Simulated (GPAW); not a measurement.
# Charge redistribution in CrB₂

CrB₂, hexagonal, space group P6/mmm (No. 191), with a = 2.971 Å and c = 3.029 Å. The map shows the electron density less that of free, spherical, neutral atoms set at the same places, in a plane through a B atom and its nearest neighbour. It comes from a density by PBE in GPAW (a 550 eV cutoff and 9 × 9 × 8 k-points). The geometry is the one relaxed with PBE. The run is spin-polarised and started ferromagnetic. Red marks more electrons than in the free atoms, blue fewer; grey discs hide the 0.65 Å about each nucleus in or near the plane.

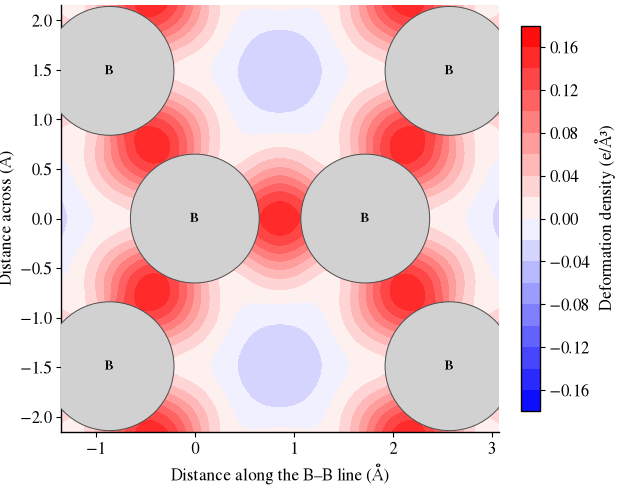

## Questions

1. Does electron density gather or thin out halfway between the two atoms?
2. What would the map show for atoms that didn't interact?

## Answers

1. It gathers: the map stands at 0.167 e/Å³ there.
2. Zero everywhere, since the free atoms' density is taken off.

This pile-up between the nuclei is the sign of a covalent bond. Counted over the region closer to an atom than to any other, the charges are B −0.23 e and Cr +0.46 e (positive where electrons were lost).

Values given without a source come from calculations.

The run (GPAW, SCF and density, PBE, spin-polarised, CrB2, 3 atoms, k-mesh 9×9×8, cutoff 550 eV) took 14 s on 4 MPI ranks of Arm Neoverse V1, shared host.
